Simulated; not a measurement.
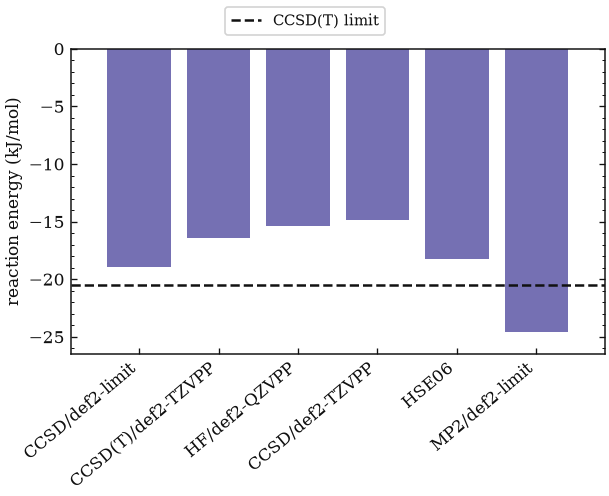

Electronic reaction energy of C₃H₉N (CCCN) + HCl (Cl) → C₃H₇Cl (CCCCl) + NH₃ (N) (SMILES in brackets) at several levels (functionals in def2-TZVPP unless a basis is named), isolated molecules at PBE0-D4 triple-zeta geometries, minima by their frequencies, no zero-point or thermal terms. The line is frozen-core CCSD(T) at the basis limit (MP2 extrapolated from triple and quadruple zeta, plus CCSD(T) less MP2 in a smaller set). The distance of CCSD(T)/def2-TZVPP and CCSD/def2-TZVPP to the limit includes basis error. The limit lies 4.1 kJ/mol from CCSD(T)/def2-TZVPP, so the line itself is uncertain by a part of that.

Which level comes closest to the line (CCSD(T) limit), and which misses most?

Closest CCSD/def2-limit (−18.9 kJ/mol), against −20.5 kJ/mol; farthest CCSD/def2-TZVPP (−14.8 kJ/mol).

Give the values.

| level | kJ/mol | less CCSD(T) limit |
| --- | --- | --- |
| CCSD/def2-limit | −18.9 | 1.6 |
| CCSD(T)/def2-TZVPP | −16.4 | 4.1 |
| HF/def2-QZVPP | −15.4 | 5.1 |
| CCSD/def2-TZVPP | −14.8 | 5.6 |
| HSE06 | −18.3 | 2.2 |
| MP2/def2-limit | −24.5 | −4.1 |
| CCSD(T) limit | −20.5 | 0.0 |

Known limits of this run: one conformer of each flexible molecule.
